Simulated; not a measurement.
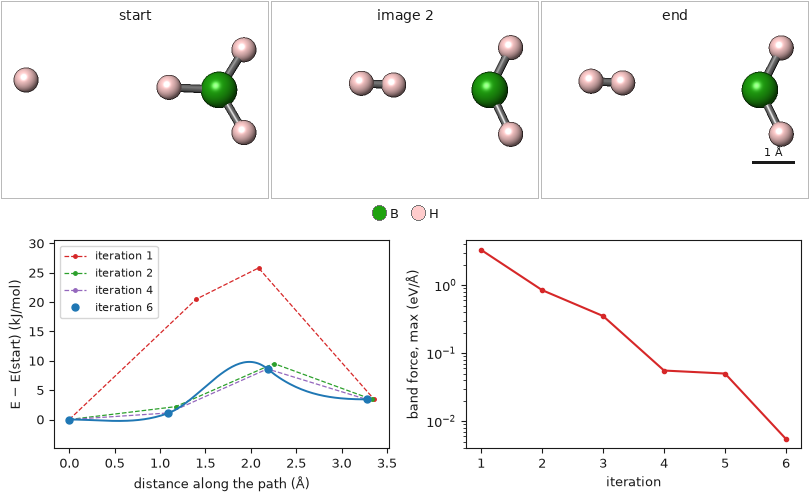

NEB run on BH4 (multiplicity 2), made up at the start of BH₃ and H. Images are numbered from 0 (start) to 3 (end). The plot follows the band through its iterations. Style: ball-and-stick. Shown at a tilt.

Theory: UKS BLYP/def2-SVP.

The input:
```yaml
crystal:
  periodic: [false, false, false]
  atoms:
    - { symbol: B, position_ang: [0.0, 0.000423, -0.405007] }
    - { symbol: H, position_ang: [0.0, 0.000726, 0.806071] }
    - { symbol: H, position_ang: [1.048851, -0.000398, -1.010188] }
    - { symbol: H, position_ang: [-1.048851, -0.000398, -1.010187] }
    - { symbol: H, position_ang: [-1.0e-06, -0.000352, 4.269311] }
magnetization:
  spin_polarized: true
  initial_magnetization: 1
basis:
  gaussian: { orbitals: def2-SVP }
hamiltonian:
  xc: blyp
neb:
  order_check: false
  images: 2
  f_tol: 0.05
  max_iterations: 60
  climbing: false
  final_atoms:
    - { symbol: B, position_ang: [-9.0e-08, -9.896e-05, -0.747039] }
    - { symbol: H, position_ang: [-3.8e-07, 0.00015924, 2.57822899] }
    - { symbol: H, position_ang: [1.09325095, -0.00013907, -1.2636459] }
    - { symbol: H, position_ang: [-1.09325105, -0.00013907, -1.26364609] }
    - { symbol: H, position_ang: [-4.4e-07, 0.00021887, 3.34610199] }
  initial_path:
    images:
      - { positions_ang: [[0.0, 0.000423, -0.405007], [0.0, 0.000726, 0.806071], [1.048851, -0.000398, -1.010188], [-1.048851, -0.000398, -1.010187], [-1.0e-06, -0.000352, 4.269311]] }
      - { positions_ang: [[-1.1e-07, 0.00011989, -0.13500233], [-1.7e-07, 0.00027861, 1.22869033], [1.03661691, -0.00017763, -0.73339596], [-1.03661709, -0.00017763, -0.73339571], [-5.4e-07, -4.224e-05, 3.02310366]] }
      - { positions_ang: [[-1.4e-07, -5.41e-05, -0.249013], [-3.0e-07, 8.969e-05, 1.81940966], [1.0514169, -9.132e-05, -0.81788192], [-1.0514171, -9.132e-05, -0.81788207], [-3.6e-07, 0.00014805, 2.71536733]] }
      - { positions_ang: [[-9.0e-08, -9.896e-05, -0.747039], [-3.8e-07, 0.00015924, 2.57822899], [1.09325095, -0.00013907, -1.2636459], [-1.09325105, -0.00013907, -1.26364609], [-4.4e-07, 0.00021887, 3.34610199]] }
```

Command:
```bash
dft run input.yaml --threads 1 --pin off --max-ram 2048MiB --backend cpu --events-out ev --progress --plain --runs-dir out
```

Question: Judge this run.

Answer: The run is converged, with reservations. The band converged in 6 iterations. The largest component of the band force went from 3.3 to 0.0055 eV/Å. No image climbed, so unless symmetry puts the highest image on the saddle point, the true maximum along this path can be higher. So few images resolve the path coarsely. The first iteration put the highest image at 25.8 kJ/mol. The highest point, image 2, lies 8.6 kJ/mol above the start and 5.2 kJ/mol above the end; the end is at +3.4 kJ/mol relative to the start.

Limits of the set-up: the start holds two separate molecules, 3.5 Å apart at their closest, whose relative position is a soft coordinate and is computed without a dispersion correction.

The BLYP/def2-SVP path search behind this (5 atoms in its input) took 8.6 s of wall time on one thread of Arm Neoverse V2, with a peak memory of 0.084 GiB. The host was shared, so the time is rough. The program was a development build.
